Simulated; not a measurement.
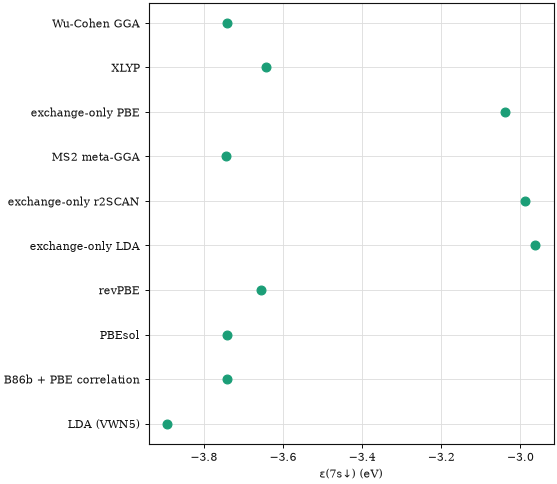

System: the neutral actinium atom, configuration [Rn] 6d1 7s2 (high spin). All runs are scalar-relativistic, spin-polarised and spherical, computed with the in-house radial solver. The plot shows the eigenvalue (eV) of the 7s down orbital by 10 methods.

How much do the methods differ, and in which order?

The deepest is LDA (VWN5) (−3.89) and the shallowest exchange-only LDA (−2.96), a spread of 0.930 eV. In order (eV): LDA (VWN5) (−3.89), MS2 meta-GGA (−3.74), Wu-Cohen GGA (−3.74), B86b + PBE correlation (−3.74), PBEsol (−3.74), revPBE (−3.65), XLYP (−3.64), exchange-only PBE (−3.04), exchange-only r2SCAN (−2.99), exchange-only LDA (−2.96).

Time and hardware: 10 timed runs behind this took 0.28 to 0.35 s of wall time each (median 0.31 s), on one thread (processor not recorded).
